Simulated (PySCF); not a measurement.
C$_{2}$H$_{2}$N$_{2}$, SMILES `C1=NN=C1`.

PySCF calculation, B3LYP/def2-SVPD, gas phase; geometry: GFN2-xTB. This is a single-reference result, which may miss multireference character in this system. No frequency check shows the geometry to be a minimum.

Coordinates in Å:

```
C1       0.7514    0.5883    0.0000
N2       0.7777   -0.6884    0.0000
N3      -0.7777   -0.6884    0.0000
C4      -0.7514    0.5883    0.0000
H5       1.5675    1.2893    0.0000
H6      -1.5675    1.2893    0.0000
```

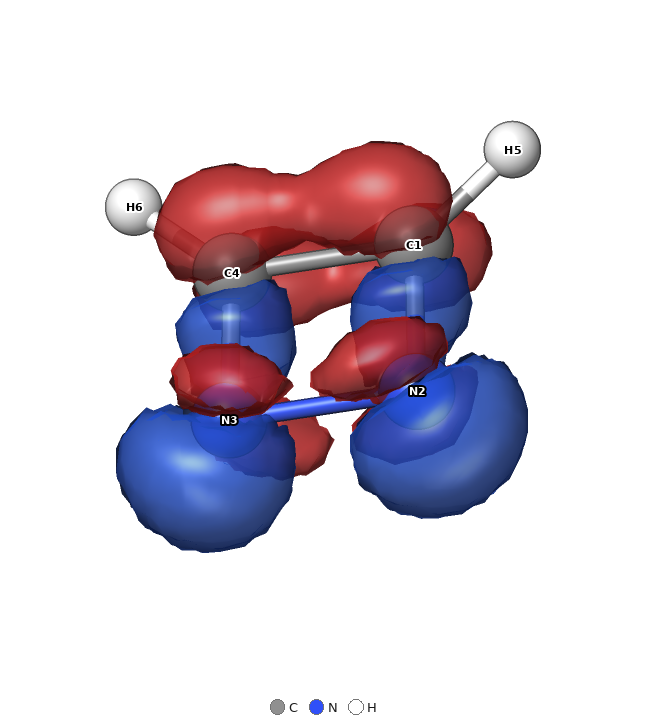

Unrelaxed difference density of S₃ less the ground state (full linear response singlet states), ±0.06 e/Å³; red: gain, blue: loss.

Q: How does the charge move on excitation?

A: 0.71 e is displaced in all, of which about 0.4 e passes between atoms: N2 and N3 (0.19 e each) lose electrons and C1 and C4 (0.17 e each) gain them. The state: 4.15 eV (299 nm), f = 0.000 (dark), n → π*; the leading pair carries 100 %; hole on N2 and N3 (41 % each) and C1 and C4 (8 % each), electron on C1 and C4 (25 % each) and N2 and N3 (22 % each); their centroids lie 0.9 Å apart.

The PySCF run behind this (6 atoms in its input) took 92 s of wall time on one thread of Intel Xeon Platinum 8488C (Sapphire Rapids). The host was shared, so the time is rough.
